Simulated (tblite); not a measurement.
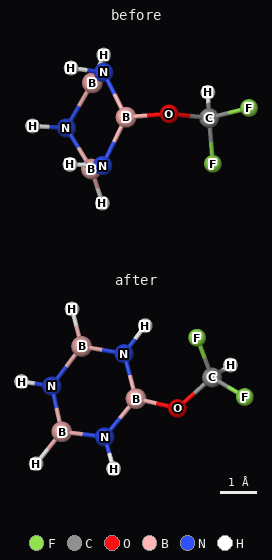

The structure of CH6B3F2N3O before (top) and after (bottom) a relaxation, at one scale.

A ball-and-stick model, seen at a tilt.

Theory: tblite 0.8.0, GFN2-xTB geometry optimisation, gas phase. 

Q: Summarise the run.

A: The atom that moves furthest after the best rigid fit is an H atom (2.27 Å). By element the largest moves are H 2.27 Å, F 2.10 Å, O 1.12 Å, N 0.92 Å, B 0.86 Å, C 0.39 Å. Some distances before and after: B–N 1.539 → 1.418 Å, C–O 1.413 → 1.326 Å, B–O 1.476 → 1.402 Å, C–F 1.394 → 1.349 Å. Among the angles between lasting bonds that change: B–N–B 106.7° → 123.7°, B–N–B 106.5° → 122.3°, C–O–B 108.6° → 124.3°. Groups turn about C–O by about 115°, B–O by about 85°. After 175 geometry steps the energy has fallen by 528.2 kJ/mol. Cost: 1 s on 1 thread of Arm Neoverse V2, on a shared host.
